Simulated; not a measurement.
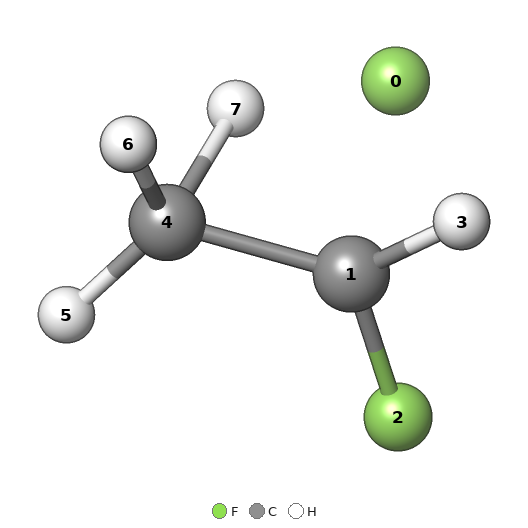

The structure as it stands in the input. Atoms are numbered from 0, in the order of the input.

Input:

```yaml
crystal:
  periodic: [false, false, false]
  atoms:
    - {symbol: F, position_ang: [-0.734321, -1.505803, -0.502614]}
    - {symbol: C, position_ang: [-0.226964, 0.358680, -0.542645]}
    - {symbol: F, position_ang: [0.468525, 0.385186, -1.640508]}
    - {symbol: H, position_ang: [-1.263575, 0.642984, -0.680718]}
    - {symbol: C, position_ang: [0.412035, 0.226310, 0.689585]}
    - {symbol: H, position_ang: [1.494405, 0.265260, 0.691372]}
    - {symbol: H, position_ang: [-0.113777, 0.615352, 1.552376]}
    - {symbol: H, position_ang: [-0.036329, -0.987969, 0.433152]}
basis:
  gaussian: {orbitals: def2-SVP}
hamiltonian: {xc: {name: revPBE}, dispersion: d4}
relax: {f_tol: 0.01, max_steps: 60, escape_saddle: true}
```

Command:

```sh
dft run in.yaml --threads 2 --pin off --events-out ev --progress --plain --max-ram 4352MiB
```

Result:

```
Error: invalid value for `relax.escape_saddle`: a Gaussian basis doesn't support `true`; leave it out, and run phonons on the result
```

The input was rejected before any iteration.

Timing: the revPBE-D4/def2-SVP relaxation behind this (8 atoms in its input) lasted 0.05 s of wall time on 2 threads of Arm Neoverse N1. The host was shared, and the program was a development build.
